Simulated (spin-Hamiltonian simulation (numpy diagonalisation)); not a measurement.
# A muon bound to an electron: polarisation and precession

Computed from the exact levels of a muon and an electron spin that couple to one another. The muon's hyperfine coupling is 52.9 MHz, the same in all directions. In the right-hand plot larger points have a larger amplitude, and those under 0.02 are left out.

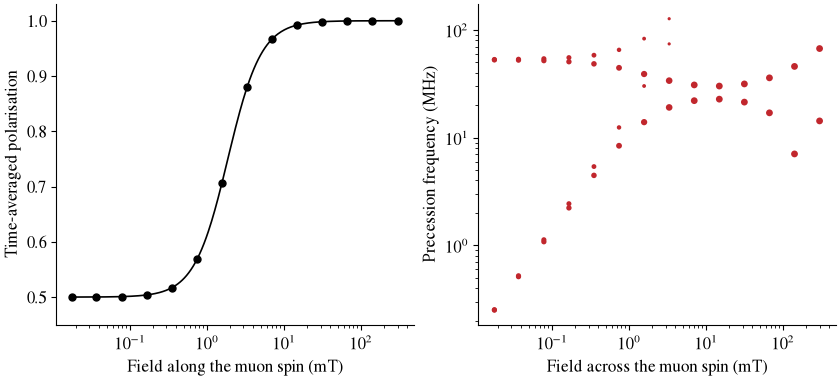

At low field half of the polarisation is lost to oscillations between muon and electron. A field along the spin restores it: P = 1/2 + x²/(2(1 + x²)) with x = B/B₀ (the line). B₀ is the hyperfine coupling over the summed gyromagnetic ratios, 1.88 mT here, and there P is 0.75. At 300 mT across the spin two frequencies remain, 14.294 and 67.194 MHz; their difference is the hyperfine coupling.
